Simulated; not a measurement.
# H₅NOSi···NH₃: what the fields show

Input file:

```
crystal:
  periodic: [false, false, false]
  atoms:
    - { symbol: Si, position_ang: [0.112717, -1.046893, -0.004625] }
    - { symbol: O, position_ang: [-1.202414, -0.577841, -1.017448] }
    - { symbol: H, position_ang: [-0.041601, -2.537573, 0.087623] }
    - { symbol: H, position_ang: [1.451264, -0.752362, -0.579326] }
    - { symbol: "N", position_ang: [0.024874, -0.242766, 1.511286] }
    - { symbol: H, position_ang: [-0.400596, 1.525078, -1.301548] }
    - { symbol: "N", position_ang: [0.285638, 1.996081, -0.714361] }
    - { symbol: H, position_ang: [-1.642176, -1.344461, -1.399108] }
    - { symbol: H, position_ang: [0.867421, 0.077447, 1.972637] }
    - { symbol: H, position_ang: [-0.727377, -0.410944, 2.165231] }
    - { symbol: H, position_ang: [1.194965, 1.611152, -0.958006] }
    - { symbol: H, position_ang: [0.077184, 1.703081, 0.237645] }
basis:
  gaussian: { orbitals: def2-SVP }
hamiltonian:
  xc: pbe0
  dispersion: d4
relax:
  f_tol: 0.03
  max_steps: 50
output:
  orbitals: {}
```

Command:

```sh
dft run input.yaml --threads 2 --pin off --max-ram 3072MiB --backend cpu --events-out ev --progress --plain --runs-dir out
```

The fields are those of the relaxed geometry.

Theory: RKS PBE0-D4/def2-SVP.

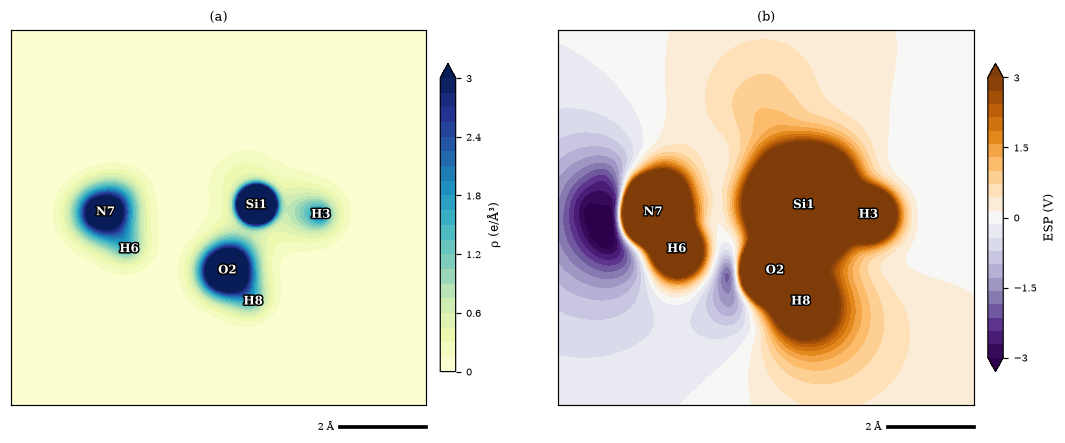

Figure 1. (a) electron density; (b) electrostatic potential on the plane of atoms O2, Si1 and H3.

### Describe what can be read from this map.

Atoms in the plane: Si, O, H and N. O2···H6 (2.34 Å): the density falls to about 0.09 e/Å³ on the way; by its geometry a hydrogen bond between the two molecules, with no shared pair. Si–O (1.67 Å): ρ is about 1.1 e/Å³ halfway. O–H (0.96 Å): ρ at the midpoint is about 3.7 e/Å³. N–H (1.02 Å): ρ at the midpoint is about 2.8 e/Å³. Si–H (1.50 Å): ρ at the midpoint is about 0.76 e/Å³. Outside the dense part of the complex the potential is most negative (−3.7 V) near N7.

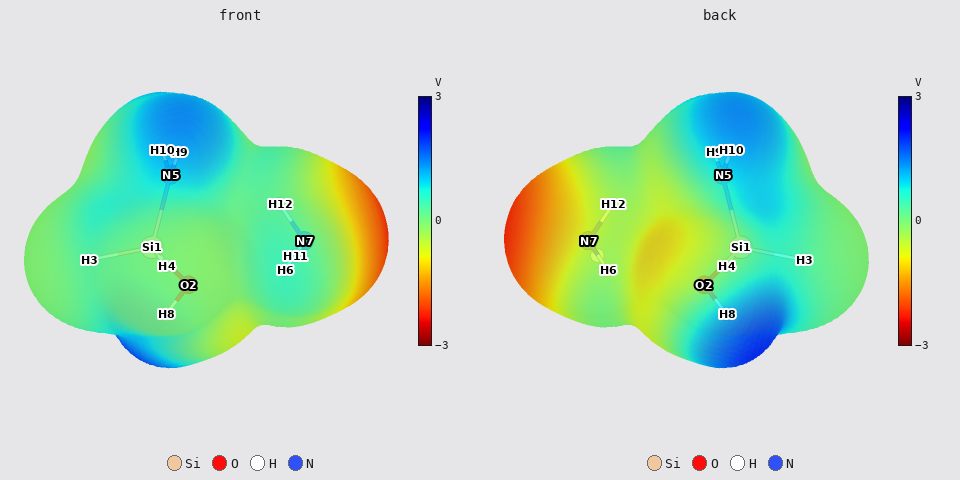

Figure 2. The electrostatic potential painted on the density surface at 0.001 e/bohr³, seen from the front and from behind; red is negative and blue positive.

### Where is the surface potential most negative and most positive?

The most negative region (about −2.2 V) lies over N7, the most positive (about +2.1 V) over H8. N7 is a likely acceptor of a hydrogen bond.

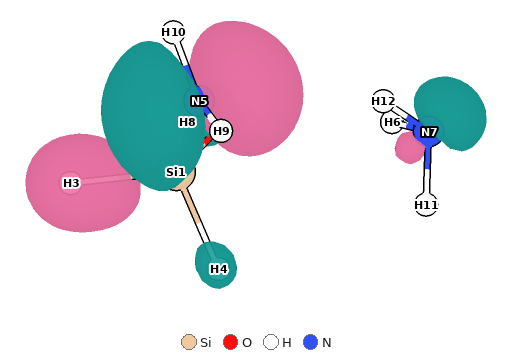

Figure 3. The HOMO−1 at ±0.15 Å⁻³ᐟ² (teal and pink are the two phases), seen from one side.

### What is the character of this orbital?

Its weight (Hirshfeld) is mainly on N5 (about 55 %), Si1 (about 15 %) and H3 (about 10 %). Its energy is −7.65 eV.

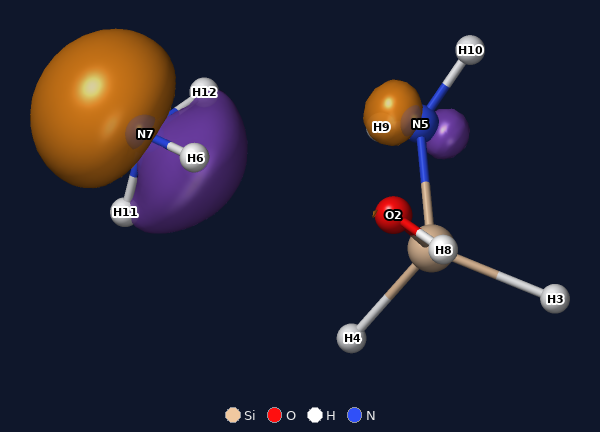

Figure 4. The HOMO at ±0.2 Å⁻³ᐟ² (orange and purple are the two phases), seen at an oblique angle.

### Where does this orbital lie, and at what energy?

By Hirshfeld shares it lies mainly on N7 (about 75 %); largely a lone pair of N7. Its energy is −6.66 eV.

Time and hardware: the PBE0-D4/def2-SVP relaxation behind this (12 atoms in its input) took 41 s of wall time on 2 threads of Arm Neoverse N1, with a peak memory of 0.2 GiB. The host was shared, so the time is rough. The program was a development build.
